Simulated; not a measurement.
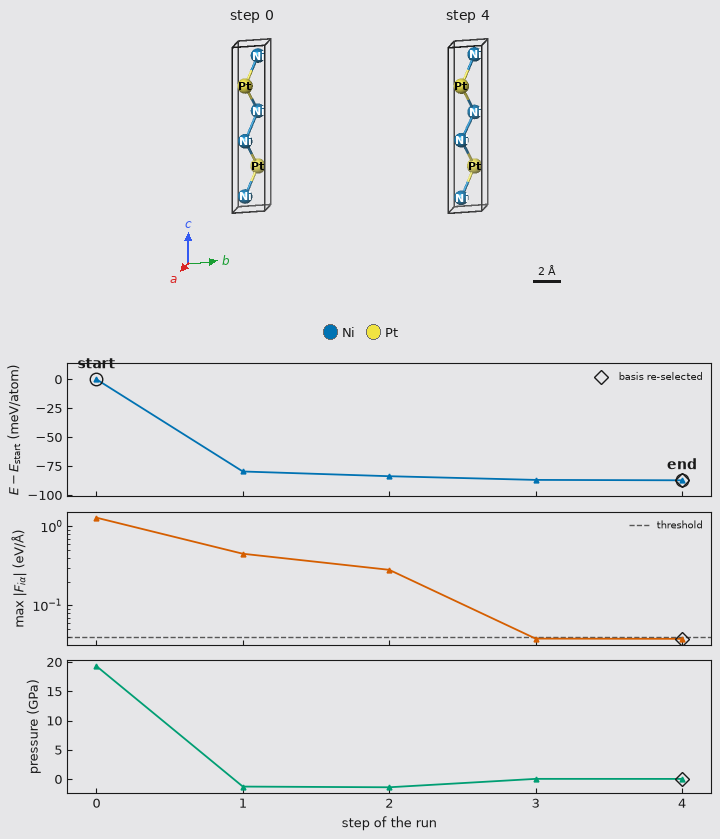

First and last geometry of a relaxation of a crystal of Ni2Pt (a generated structure, set up in P6_3/mmc) (coarse preliminary run), with the history of the run. The picture is a ball-and-stick view of the cell of the calculation, seen slightly off an axis.

These are results of an electronic-structure code, DFT PBE, scalar-relativistic, plane waves, PAW, not measurements. (plane-wave cutoff 420 eV; k-point mesh 6 × 6 × 2; occupations gaussian; smearing width 0.1 eV; collinear spin; cell and atoms relaxed; force threshold 0.04 eV/Å; at most 70 steps)

Q: Did the run converge, and what did it change?

A: It converged. The largest moves relative to the cell, 0.091 Å, are those of Ni atoms. Pt stays in place. Cell: a = b 2.579 → 2.666 Å (+3.4 %), c 12.566 → 12.563 Å (0.0 %). Volume +6.8 %. Near-neighbour distances that change, for instance: Ni–Ni 2.570 → 2.455 Å, Ni–Pt 2.570 → 2.672 Å, Ni–Ni 2.579 → 2.666 Å, Pt–Pt 2.579 → 2.666 Å. The space group stays P6_3/mmc (No. 194). Over 3 accepted moves (4 points after the start) the energy falls by 87.2 meV per atom. The largest force component goes from 1.3 to 0.038 eV/Å. Pressure: 19.32 GPa at the start and 0.04 GPa at the end. The SCF was repeated once at an unchanged geometry on a basis and grid sized afresh for the cell, which shifted the energy by 0.3 meV per atom at most. The program noted that the starting moments weren't kept. The run may lie on a higher electronic state than the lowest, so the end point isn't shown to be the ground-state structure.

Limits of the set-up: the k-point mesh is coarse for a cell with partly filled bands.

Time and hardware: the PBE cell relaxation behind this (6 atoms in its input) took 11 min (wall time) on one thread of Intel Xeon at 2.5 GHz (Skylake/Cascade Lake), with a peak memory of 0.76 GiB. Launch command: `dft run input.yaml --threads 1 --pin off --max-ram 2560MiB --backend cpu --events-out ev --progress --plain --runs-dir out`. The host was shared, and the program was a development build.
